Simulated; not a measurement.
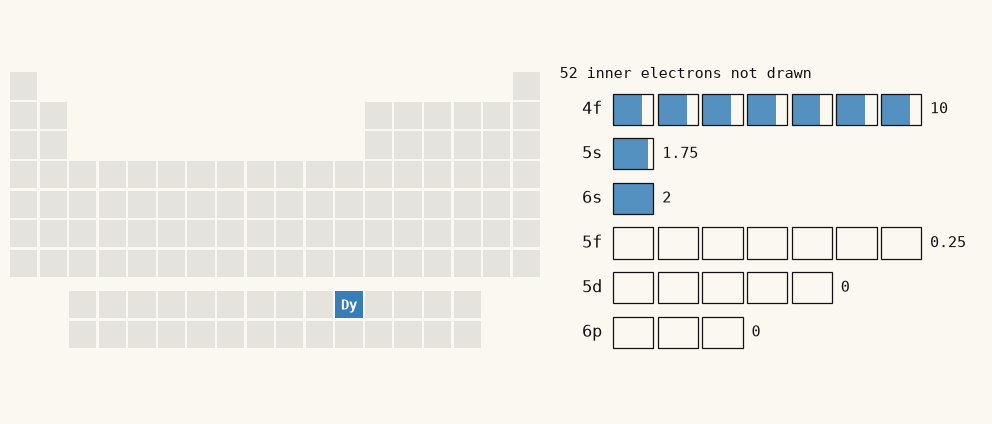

Figure 1. Left, the place of dysprosium in the periodic table; right, the outer shells as the input fills them: a box for each of the 2l + 1 orbitals, shaded by the share of the shell that is filled, with the electron count at the right.

Dy: atomic calculation

System: Dy, configuration [Kr] 4d10 4f10 5s1.75 5p6 6s2 5f0.25 5d0 6p0.
Method: Dirac Kohn-Sham, BLYP, spin-unpolarised, spherical densities, point nucleus (a radial solver).

### The input
```
Z 66
configuration [Kr] 4d10 4f10 5s1.75 5p6 6s2 5f0.25 5d0 6p0
relativity Dirac
functional b88,lyp
spin unpolarised
j_filling energy
nucleus point
c 137.035999084
```

Energies in input and log are in hartree, lengths in bohr.

Launched within a batch (the task file carries these settings):
```bash
python <driver script> task.json out
```

### Output
```
1s1/2   1   2.0000       -1970.17906970
2s1/2   1   2.0000        -327.97018437
2p1/2   1   2.0000        -311.91532057
2p3/2   1   4.0000        -282.49516709
3s1/2   1   2.0000         -73.05088573
3p1/2   1   2.0000         -66.05125453
3p3/2   1   4.0000         -59.94231986
3d3/2   1   4.0000         -47.91629895
3d5/2   1   6.0000         -46.58221867
4s1/2   1   2.0000         -14.50913102
4p1/2   1   2.0000         -11.74970276
4p3/2   1   4.0000         -10.38383792
4d3/2   1   4.0000          -5.84247377
4d5/2   1   6.0000          -5.59531085
4f7/2   1   4.0000          -0.18347413
5s1/2   1   1.7500          -1.87983397
5p1/2   1   2.0000          -1.13531110
5p3/2   1   4.0000          -0.96077710
6s1/2   1   2.0000          -0.18072908
5f5/2   1   0.2500          -0.00527180
5f7/2   1   0.0000          -0.03381817
5d3/2   1   0.0000          -0.45016670
5d5/2   1   0.0000          -0.42766733
6p1/2   1   0.0000          -0.21298737
6p3/2   1   0.0000          -0.19246889
Etot 6.684824996540293e+40
Ekin 7.589249351852918e+21
Encl -3.6100548397384216e+22
Eh 6.684824996540386e+40
Exc -9.239231987138638e+26
err 9.161670974424653e+29
it 97
```

### Outcome

- outcome: not converged
- total energy: 66848249965402926721897699522820496687104.0000 hartree
- kinetic energy: 7589249351852917522432.0000 hartree
- electron–nucleus energy: −36100548397384215822336.0000 hartree
- Hartree energy: 66848249965403855176927163558026671030272.0000 hartree
- exchange–correlation energy: −923923198713863831570874368.0000 hartree
- SCF iterations: 97
- hardware: 1 thread of Arm Neoverse N1, 77 GiB of memory available, shared host
- wall time: 1.6 s

### Diagnosis

The run did not meet its convergence test in 97 iterations, so its last values are not results.
